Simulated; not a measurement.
The compound is Zr₂TeO (space group R-3m, No. 166), taken as the end point of a relaxation with DFT PBEsol, scalar-relativistic, plane waves, PAW; the starting structure was generated, so it need not be a known form of this composition.

```cif
data_structure
_symmetry_space_group_name_H-M 'P 1'
_symmetry_Int_Tables_number 1
_cell_length_a 3.5357
_cell_length_b 3.5357
_cell_length_c 19.4026
_cell_angle_alpha 90.000
_cell_angle_beta 90.000
_cell_angle_gamma 120.000
_cell_volume 210.06
loop_
_atom_site_label
_atom_site_type_symbol
_atom_site_fract_x
_atom_site_fract_y
_atom_site_fract_z
_atom_site_occupancy
Zr1 Zr 0.33333 0.66667 0.94488 1
Zr2 Zr 0.00000 0.00000 0.72179 1
Te1 Te 0.66667 0.33333 0.83333 1
O1 O 0.00000 0.00000 0.00000 1
Zr3 Zr 0.00000 0.00000 0.27821 1
Zr4 Zr 0.66667 0.33333 0.05512 1
Te2 Te 0.33333 0.66667 0.16667 1
O2 O 0.66667 0.33333 0.33333 1
Zr5 Zr 0.66667 0.33333 0.61155 1
Zr6 Zr 0.33333 0.66667 0.38845 1
Te3 Te 0.00000 0.00000 0.50000 1
O3 O 0.33333 0.66667 0.66667 1
```

Describe the stacking along c, naming the columns A, B, C as they first turn up.

O(A) – Zr(B) – Te(C) – Zr(A) – O(B) – Zr(C) – Te(A) – Zr(B) – O(C) – Zr(A) – Te(B) – Zr(C) (twelve layers in 19.40 Å).

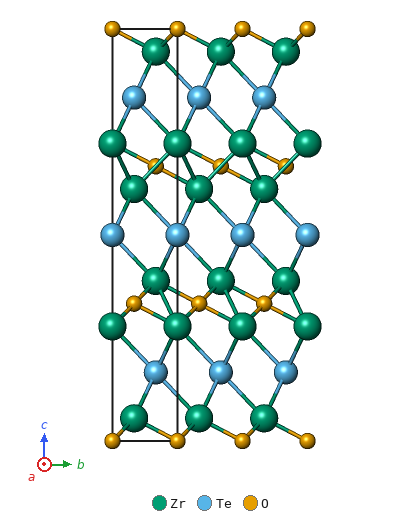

The picture looks along a close-packed row of the hexagonal mesh; c points upwards. Every atom sits on one of the three columns of the mesh; call them A, B, C in the order in which they first turn up. The sequence starts with the first layer at or above the cell's origin.

The PBEsol cell relaxation behind this (4 atoms in its input) took 3.8 min (wall time) on one thread (processor not recorded). The program was a development build.
